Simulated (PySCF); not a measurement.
C6H6N (doublet)

```
atom    x (Å)    y (Å)    z (Å)
   N   2.1591   0.1956   0.1876
   C   0.8037  -0.0275   0.0467
   C   0.3154  -1.3288  -0.1595
   C  -1.0310  -1.5020  -0.2182
   C  -1.9638  -0.5132  -0.0994
   C  -1.4759   0.7778   0.0986
   C  -0.1173   1.0130   0.1703
   H   2.7686  -0.5162  -0.1818
   H   2.4752   1.1388   0.0260
   H   1.0093  -2.1508  -0.2622
   H  -3.0238  -0.7041  -0.1527
   H  -2.1713   1.5994   0.1972
   H   0.2474   2.0184   0.3298
```

Geometry: GFN2-xTB.

Level of theory: UKS B3LYP, pcH-1 on C H N, non-relativistic, mean-field spin-orbit, GIAO in PySCF 2.14.0, density-fitted response routines.

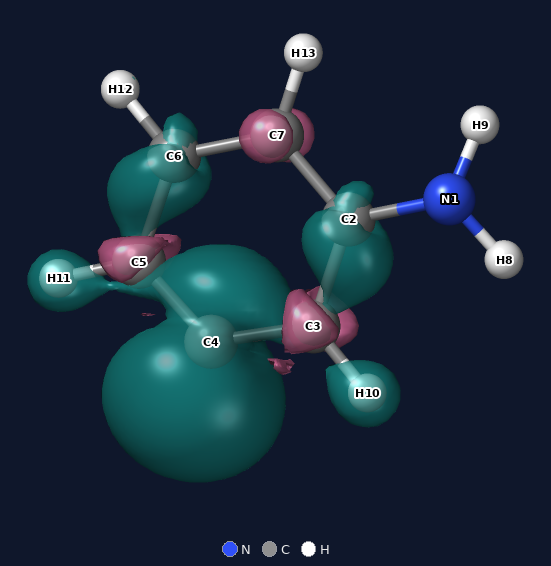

Figure 1. Isosurfaces of the spin density at +0.015 (teal) and −0.015 e/Å³ (pink), seen at a tilt.

> Which atoms carry the spin?

The unpaired spin (1 electron) lies mostly on C4 (about 0.8), in electrons by Hirshfeld's partition.

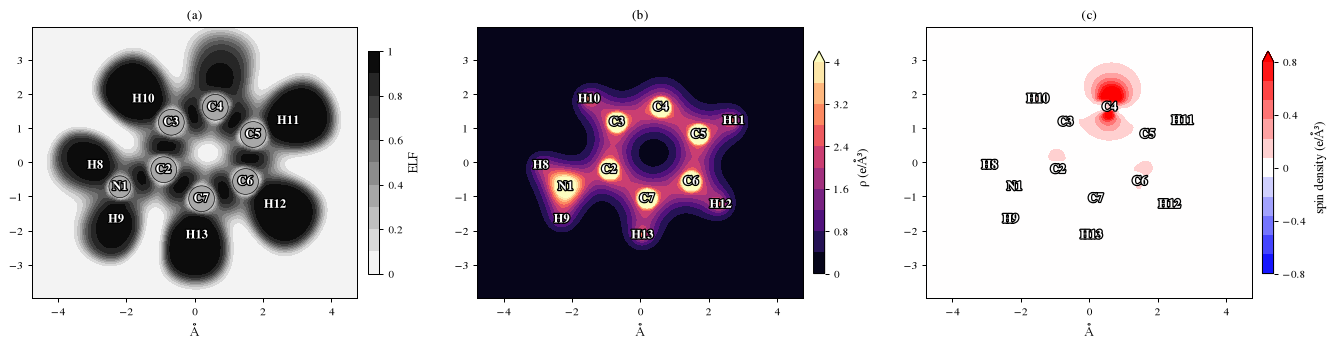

Figure 2. (a) ELF; (b) total electron density; (c) spin density (α minus β) on the plane of atoms C4, C5 and C6. Grey discs cover the atomic cores in the ELF map.

> What do the fields say about this system?

Atoms in the plane: N, C and H.
C–C (1.36 Å): the density is about 2.2 e/Å³ at the midpoint; the ELF peaks at about 0.95 between the atoms; a covalent bond.
C–N (1.38 Å): ρ is about 2.2 e/Å³ halfway; the ELF peaks at about 0.90 between the atoms: a covalent bond.
N–H (1.01 Å): the density is about 2.9 e/Å³ at the midpoint; the ELF climbs to about 1 towards the hydrogen, as it does in any bond to H; an ordinary covalent bond to hydrogen.
C–C (1.41 Å): ρ is about 2 e/Å³ halfway; the ELF peaks at about 0.95 between the atoms; a covalent bond.
C–H (1.08 Å): ρ at the midpoint is about 2 e/Å³; the ELF climbs to about 1 towards the hydrogen; a covalent bond by its length.
The ELF also peaks beside C4, away from the bonds: non-bonding electrons, paired or unpaired.

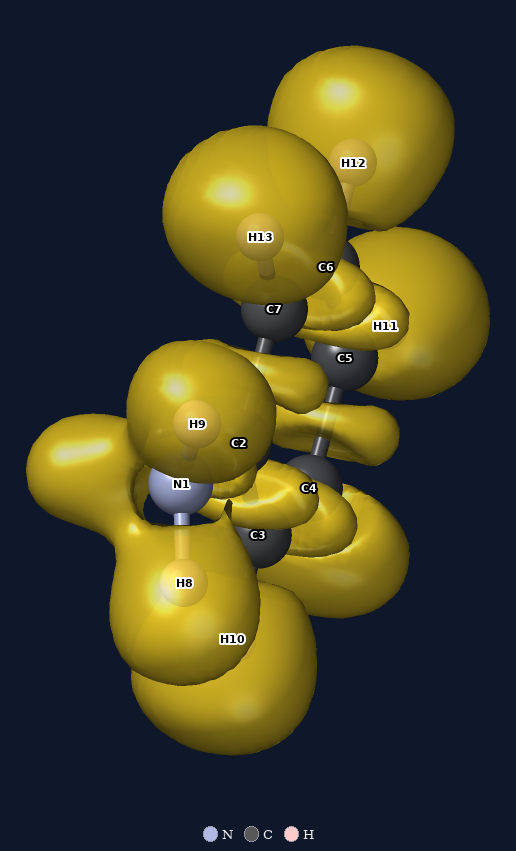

Figure 3. Isosurface of the electron localisation function at 0.8 (yellow), seen at an oblique angle. Only the valence region is drawn (cores and ρ < 0.01 e/Å³ removed).

> Where are the electrons localised?

The ELF exceeds this value in six regions between bonded C–C atoms (shared pairs), four regions around hydrogen nuclei, one lobe on C, pointing away from the bonds (non-bonding electrons) and one joined region spread over several atoms (H, N), in which their bonds and any lone pairs are merged.

Cost: the PySCF run behind this (13 atoms in its input) took 20 s of wall time on one thread of AMD EPYC 9R45, with a peak memory of 0.86 GiB. The host was shared with other jobs.
